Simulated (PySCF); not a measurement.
C6H10OSi (SMILES C=C/C=C/C(=C)O[SiH3])

```json
{"atom": "C", "x (Å)": "3.5147", "y (Å)": "0.7429", "z (Å)": "0.7780"}
{"atom": "C", "x (Å)": "2.7572", "y (Å)": "0.0973", "z (Å)": "-0.1060"}
{"atom": "C", "x (Å)": "1.3185", "y (Å)": "0.1316", "z (Å)": "-0.0972"}
{"atom": "C", "x (Å)": "0.5532", "y (Å)": "-0.5022", "z (Å)": "-0.9986"}
{"atom": "C", "x (Å)": "-0.8990", "y (Å)": "-0.4701", "z (Å)": "-0.9987"}
{"atom": "C", "x (Å)": "-1.6218", "y (Å)": "-1.0784", "z (Å)": "-1.9440"}
{"atom": "O", "x (Å)": "-1.4514", "y (Å)": "0.2187", "z (Å)": "0.0252"}
{"atom": "Si", "x (Å)": "-2.9765", "y (Å)": "0.5158", "z (Å)": "0.4939"}
{"atom": "H", "x (Å)": "3.0795", "y (Å)": "1.3389", "z (Å)": "1.5633"}
{"atom": "H", "x (Å)": "4.5898", "y (Å)": "0.7015", "z (Å)": "0.7470"}
{"atom": "H", "x (Å)": "3.2179", "y (Å)": "-0.4933", "z (Å)": "-0.8880"}
{"atom": "H", "x (Å)": "0.8457", "y (Å)": "0.7090", "z (Å)": "0.6859"}
{"atom": "H", "x (Å)": "1.0056", "y (Å)": "-1.0799", "z (Å)": "-1.7924"}
{"atom": "H", "x (Å)": "-2.6962", "y (Å)": "-1.0476", "z (Å)": "-1.9369"}
{"atom": "H", "x (Å)": "-1.1452", "y (Å)": "-1.6139", "z (Å)": "-2.7433"}
{"atom": "H", "x (Å)": "-2.6988", "y (Å)": "1.2669", "z (Å)": "1.7084"}
{"atom": "H", "x (Å)": "-3.7070", "y (Å)": "-0.7295", "z (Å)": "0.7411"}
{"atom": "H", "x (Å)": "-3.6949", "y (Å)": "1.2985", "z (Å)": "-0.5141"}
```

Geometry: GFN2-xTB.

Method: PySCF 2.14.0, PBE0/pcSseg-1, SCF density, gas phase, non-relativistic.

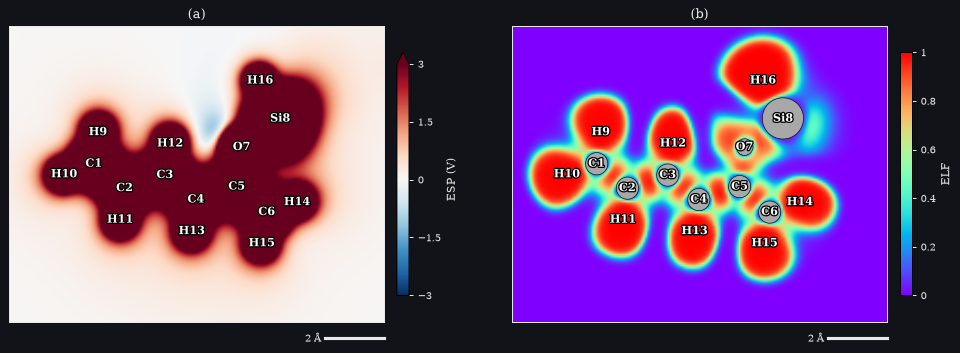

Figure 1. (a) molecular electrostatic potential; (b) ELF on the plane of atoms C3, C4 and H13. Grey discs cover the atomic cores in the ELF map.

Question: Read the bonding off the picture.

Answer:
- The section cuts through C, O, Si and H sites.
- C–C (1.33 Å): the ELF peaks at about 0.95 between the atoms: a multiple bond.
- C–O (1.35 Å): the ELF peaks at about 0.90 between the atoms: a shared but strongly polarised pair.
- Si–O (1.62 Å): the ELF peaks at about 0.90 between the atoms (a polar covalent bond).
- C–H (1.07 Å): the ELF climbs to about 1 towards the hydrogen, as it does in any bond to H: an ordinary covalent bond to hydrogen.
- C–C (1.44 Å): the ELF peaks at about 0.95 between the atoms, as expected for a covalent bond.
- In this plane, outside the dense part of the molecule, the potential is most negative (−1.0 V) near O7.

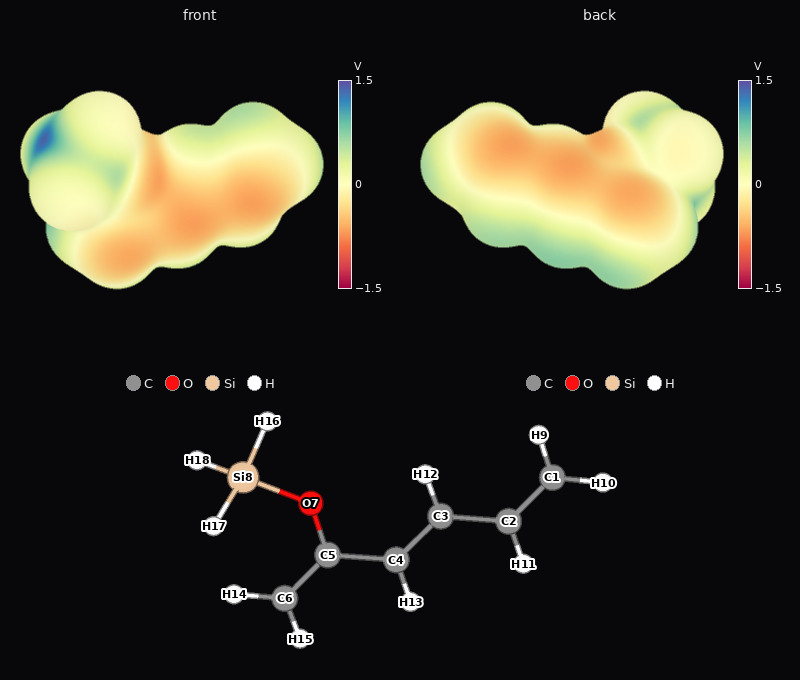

Figure 2. The electrostatic potential painted on the density surface at 0.001 e/bohr³, seen from the front and from behind; red is negative and blue positive. The bare structure is drawn below in the same view.

Question: Describe the electrostatic potential map.

Answer: The most negative region (about −0.7 V) lies over the C and O atoms, the most positive (about +1.2 V) over Si8.

The PBE0/pcSseg-1 NMR shielding run behind this (18 atoms in its input) took 41 s of wall time on one thread of Arm Neoverse V2, with a peak memory of 0.9 GiB. The host was shared with other jobs, which can slow a run.
